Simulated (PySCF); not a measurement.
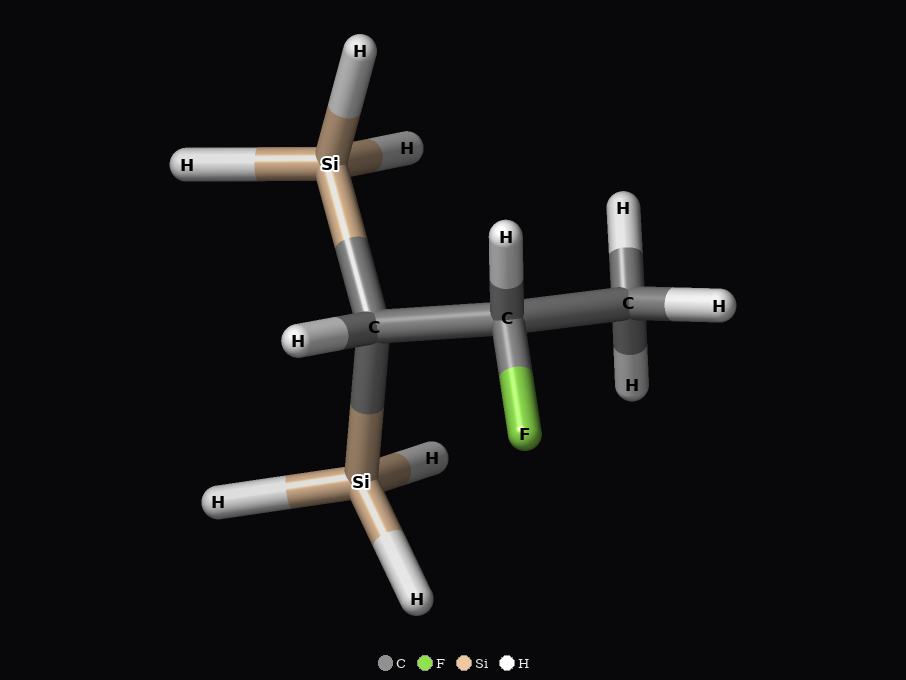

The computed structure is the end point of a GFN2-xTB optimisation. No frequency run is at hand to confirm it as a minimum. Method: PBE0/def2-SVPD, gas phase (PySCF 2.14.0). Excitations: vertical, linear response.

> Estimate the dipole moment.

1.43 D.

> Give the brightest of the 6 lowest singlets at this level.

8.24 eV.

> Estimate the mean static polarisability.

91.3 bohr³.

> Give the lowest vertical singlet excitation at this level.

7.66 eV.

The geometry is semi-empirical. Around Si such bond lengths and angles can be off by a tenth of an ångström or more and by several degrees, and values that hang on the shape move with them.

Timing: the TDDFT PBE0/def2-SVPD run behind this (17 atoms in its input) took 29 s (wall time) on one thread of Intel Xeon 6975P-C, with a peak memory of 0.91 GiB. The host was shared, so the time is rough.
